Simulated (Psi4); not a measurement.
# C2H5NS (SMILES [H]/N=C(/C)S) at wB97X-V/cc-pVDZ

What is the vertical ionisation energy of C2H5NS at wB97X-V/cc-pVDZ? 

Program for the calculation: Psi4 1.11.

1 further run of the same task is left out (set aside as unsound or not needed).

## 1. The molecule

C2H5NS has 9 atoms, charge 0, and is taken as a singlet. SMILES: `[H]/N=C(/C)S`. The shape is that of a PBE0-D4/def2-TZVP optimisation. This is one conformer, not always the lowest.

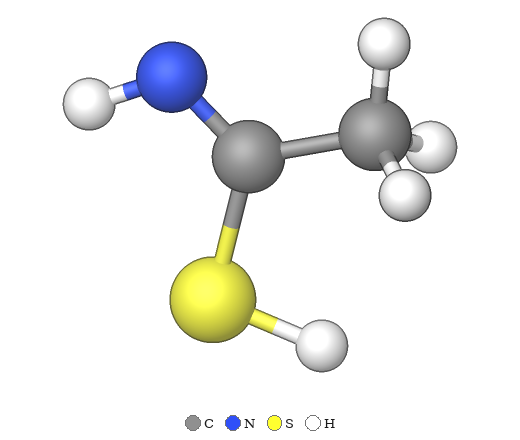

The structure, seen from a chosen angle (carbon grey, nitrogen blue, sulfur yellow, hydrogen white).

## 2. The energy at wB97X-V/cc-pVDZ

Input file input.json:

```json
{
 "schema_name": "qcschema_input",
 "schema_version": 1,
 "molecule": {
  "schema_name": "qcschema_molecule",
  "schema_version": 2,
  "symbols": ["C", "C", "N", "S", "H", "H", "H", "H", "H"],
  "geometry": [1.01988519, 1.55581152, -0.63948332, -0.08277, -0.98775985, -0.10299007, 0.70203326, -2.93361084, -1.23682575, -2.5350676, -1.11701711, 2.19737354, 1.83152256, 2.3721732, 1.07487622, -0.43709365, 2.84914008, -1.32450904, 2.48820239, 1.35814617, -2.06736038, -0.21127138, -4.53874421, -0.69239565, -2.6082, 1.35436671, 2.7586222],
  "molecular_charge": 0,
  "molecular_multiplicity": 1,
  "fix_symmetry": "c1",
  "fix_com": true,
  "fix_orientation": true
 },
 "driver": "energy",
 "model": {
  "method": "wb97x-v",
  "basis": "cc-pVDZ"
 },
 "keywords": {
  "puream": true,
  "e_convergence": 1e-09,
  "d_convergence": 1e-08,
  "scf_type": "pk",
  "dft_radial_points": 99,
  "dft_spherical_points": 590
 }
}
```

Started as:

```console
psi4 --qcschema input.json -n 1 --memory 1600MB
```

stdout:

```text
Psi4 1.11 release

   => Loading Basis Set <=

    Name: CC-PVDZ
    Role: ORBITAL
    Keyword: BASIS

         ---------------------------------------------------------
                                   SCF
                              RKS Reference
                        1 Threads,   1525 MiB Core
         ---------------------------------------------------------

  ==> Geometry <==

    Molecular point group: c1
    Full point group: C1

    Geometry (in Bohr), charge = 0, multiplicity = 1:

       Center              X                  Y                   Z               Mass
    ------------   -----------------  -----------------  -----------------  -----------------
         C            1.019885190000     1.555811520000    -0.639483320000    12.000000000000
         C           -0.082770000000    -0.987759850000    -0.102990070000    12.000000000000
         N            0.702033260000    -2.933610840000    -1.236825750000    14.003074004430
         S           -2.535067600000    -1.117017110000     2.197373540000    31.972071174400
         H            1.831522560000     2.372173200000     1.074876220000     1.007825032230
         H           -0.437093650000     2.849140080000    -1.324509040000     1.007825032230
         H            2.488202390000     1.358146170000    -2.067360380000     1.007825032230
         H           -0.211271380000    -4.538744210000    -0.692395650000     1.007825032230
         H           -2.608200000000     1.354366710000     2.758622200000     1.007825032230

  Running in c1 symmetry.

  Rotational constants: A =      0.28021  B =      0.12860  C =      0.08962 [cm^-1]
  Rotational constants: A =   8400.52632  B =   3855.18821  C =   2686.67532 [MHz]
  Nuclear repulsion =  154.765681991797010

  Charge       = 0
  Multiplicity = 1
  Electrons    = 40
  Nalpha       = 20
  Nbeta        = 20

  ==> Algorithm <==

  SCF Algorithm Type is PK.
  DIIS enabled.
  MOM disabled.
  Fractional occupation disabled.
  Guess Type is SAD.
  Energy threshold   = 1.00e-09
  Density threshold  = 1.00e-08
  Integral threshold = 1.00e-12

  ==> Primary Basis <==

  Basis Set: CC-PVDZ
    Blend: CC-PVDZ
    Number of shells: 41
    Number of basis functions: 85
    Number of Cartesian functions: 89
    Spherical Harmonics?: true
    Max angular momentum: 2

  ==> DFT Potential <==

   => LibXC <=

    Version 7.1.2

   => Composite Functional: WB97X-V <=

    wB97X-V Hyb-GGA Exchange-Correlation Functional

    Deriv               =              1
    GGA                 =           TRUE
    Meta                =          FALSE

    Exchange Hybrid     =           TRUE
    MP2 Hybrid          =          FALSE

   => Exchange-Correlation Functionals <=

    1.0000   wB97X-V range-separated functional

   => Exact (HF) Exchange <=

    0.8330            HF,LR [omega = 0.3000]
    0.1670               HF

   => LibXC Density Thresholds  <==

    XC_HYB_GGA_XC_WB97X_V:  1.00E-14

   => VV10 Non-Local Parameters <=

    VV10 B              =     6.0000E+00
    VV10 C              =     1.0000E-02

   => Molecular Quadrature <=

    Radial Scheme          =       TREUTLER
    Pruning Scheme         =           NONE
    Nuclear Scheme         =       TREUTLER

    Blocking Scheme        =         OCTREE
    BS radius alpha        =              1
    Pruning alpha          =              1
    Radial Points          =             99
    Spherical Points       =            590
    Total Points           =         493123
    Total Blocks           =           3510
    Max Points             =            256
    Max Functions          =             85
    Weights Tolerance      =       1.00E-15

  ==> Integral Setup <==

  Using in-core PK algorithm.
   Calculation information:
      Number of atoms:                   9
      Number of AO shells:              41
      Number of primitives:            141
      Number of atomic orbitals:        89
      Number of basis functions:        85

      Integral cutoff                 1.00e-12
      Number of threads:                 1

  Performing in-core PK
  Using 20044020 doubles for integral storage.
  We computed 369105 shell quartets total.
  Whereas there are 371091 unique shell quartets.

  Computing range-separated integrals for PK
  We computed 369105 wK shell quartets total.
  Whereas there are 371091 wK unique shell quartets.

  ==> DiskJK: Disk-Based J/K Matrices <==

    J tasked:                  Yes
    K tasked:                  Yes
    wK tasked:                 Yes
    Omega:               3.000E-01
    Memory [MiB]:              398
    Schwarz Cutoff:          1E-12

  Cached 50.0% of DFT collocation blocks in 0.552 [GiB].

  Minimum eigenvalue in the overlap matrix is 4.2581799887E-03.
  Reciprocal condition number of the overlap matrix is 8.1212787614E-04.
    Using symmetric orthogonalization.

  ==> Pre-Iterations <==

  SCF Guess: Superposition of Atomic Densities via on-the-fly atomic UHF (no occupation information).

   -------------------------
    Irrep   Nso     Nmo
   -------------------------
     A         85      85
   -------------------------
    Total      85      85
   -------------------------

  ==> Iterations <==

                        Total Energy        Delta E     RMS |[F,P]|

   @RKS iter SAD:  -531.52107894953542   -5.31521e+02   0.00000e+00
   @RKS iter   1:  -531.86713790323688   -3.46059e-01   7.14320e-03 ADIIS/DIIS
   @RKS iter   2:  -531.90473328464509   -3.75954e-02   6.84343e-03 ADIIS/DIIS
   @RKS iter   3:  -532.05295216974127   -1.48219e-01   1.06133e-03 ADIIS/DIIS
   @RKS iter   4:  -532.05700119042535   -4.04902e-03   3.44366e-04 ADIIS/DIIS
   @RKS iter   5:  -532.05757479267572   -5.73602e-04   9.79493e-05 DIIS
   @RKS iter   6:  -532.05763804083301   -6.32482e-05   3.28359e-05 DIIS
   @RKS iter   7:  -532.05764877356000   -1.07327e-05   1.06938e-05 DIIS
   @RKS iter   8:  -532.05764986908810   -1.09553e-06   3.27743e-06 DIIS
   @RKS iter   9:  -532.05764996079495   -9.17069e-08   6.51618e-07 DIIS
   @RKS iter  10:  -532.05764996496418   -4.16924e-09   1.48484e-07 DIIS
   @RKS iter  11:  -532.05764996515200   -1.87811e-10   2.91772e-08 DIIS
   @RKS iter  12:  -532.05764996516302   -1.10276e-11   7.69877e-09 DIIS
  Energy and wave function converged.

  ==> Post-Iterations <==

   Electrons on quadrature grid:
      Ntotal   =   40.0000023943 ; deviation = 2.394e-06

    Orbital Energies [Eh]
    ---------------------

    Doubly Occupied:

       1A    -88.887667     2A    -14.407322     3A    -10.364026
       4A    -10.294156     5A     -8.056654     6A     -6.013436
       7A     -6.009053     8A     -6.002892     9A     -1.055292
      10A     -0.903214    11A     -0.855265    12A     -0.675252
      13A     -0.602416    14A     -0.553213    15A     -0.552095
      16A     -0.513701    17A     -0.449534    18A     -0.442718
      19A     -0.368151    20A     -0.349190

    Virtual:

      21A      0.095987    22A      0.096448    23A      0.152787
      24A      0.176905    25A      0.206393    26A      0.220078
      27A      0.221951    28A      0.322823    29A      0.383194
      30A      0.457001    31A      0.526846    32A      0.537033
      33A      0.566196    34A      0.592444    35A      0.604705
      36A      0.607686    37A      0.644271    38A      0.654349
      39A      0.662007    40A      0.703918    41A      0.740136
      42A      0.740350    43A      0.760423    44A      0.776877
      45A      0.799909    46A      0.813208    47A      0.891231
      48A      0.921130    49A      0.925841    50A      1.007957
      51A      1.047990    52A      1.053442    53A      1.119320
      54A      1.164128    55A      1.292308    56A      1.321080
      57A      1.395983    58A      1.459115    59A      1.502734
      60A      1.516720    61A      1.525998    62A      1.556292
      63A      1.596762    64A      1.668577    65A      1.741059
      66A      1.748529    67A      1.750644    68A      1.800337
      69A      1.876174    70A      1.923517    71A      1.958039
      72A      2.111051    73A      2.147025    74A      2.173309
      75A      2.196320    76A      2.270274    77A      2.379942
      78A      2.424932    79A      2.491296    80A      2.537366
      81A      2.609481    82A      2.644331    83A      2.670530
      84A      2.856800    85A      3.163418

    Final Occupation by Irrep:
              A
    DOCC [    20 ]
    NA   [    20 ]
    NB   [    20 ]

  @RKS Final Energy:  -532.05764996516302

   => Energetics <=

    Nuclear Repulsion Energy =            154.7656819917970097
    One-Electron Energy =               -1036.8422525204700833
    Two-Electron Energy =                 382.6718861896654289
    DFT Exchange-Correlation Energy =     -32.8128319102832151
    Empirical Dispersion Energy =           0.0000000000000000
    VV10 Nonlocal Energy =                  0.1598662841277970
    Total Energy =                       -532.0576499651630229

Computation Completed

Properties will be evaluated at   0.000000,   0.000000,   0.000000 [a0]

Properties computed using the SCF density matrix

 Multipole Moments:

 ------------------------------------------------------------------------------------
     Multipole            Electronic (a.u.)      Nuclear  (a.u.)        Total (a.u.)
 ------------------------------------------------------------------------------------

 L = 1.  Multiply by 2.5417464519 to convert [e a0] to [Debye]
 Dipole X            :         28.7656265          -28.9609977           -0.1953712
 Dipole Y            :         32.2812031          -31.6041577            0.6770454
 Dipole Z            :        -21.4744448           21.7945894            0.3201446
 Magnitude           :                                                    0.7739852

 ------------------------------------------------------------------------------------

	total time  =        118 seconds =       1.97 minutes

    Psi4 run time: 0:01:57.45
```

The result, in JSON:

```text
{
 "driver": "energy",
 "model": {
  "method": "wb97x-v",
  "basis": "cc-pVDZ"
 },
 "success": true,
 "return_result": -532.057649965163,
 "properties": {
  "calcinfo_nbasis": 85,
  "calcinfo_nmo": 85,
  "calcinfo_nalpha": 20,
  "calcinfo_nbeta": 20,
  "calcinfo_natom": 9,
  "nuclear_repulsion_energy": 154.765681991797,
  "return_energy": -532.057649965163,
  "scf_one_electron_energy": -1036.84225252047,
  "scf_two_electron_energy": 382.67188618966543,
  "scf_vv10_energy": 0.159866284127797,
  "scf_xc_energy": -32.812831910283215,
  "scf_dipole_moment": [-0.19537122357698777, 0.6770454343291519, 0.32014462394827703],
  "scf_total_energy": -532.057649965163,
  "scf_iterations": 12
 }
}
```

It took 2 min on 1 thread of Intel Xeon 6975P-C (Granite Rapids), shared host; peak memory 1.1 GiB.

[end of part 1 of 2]
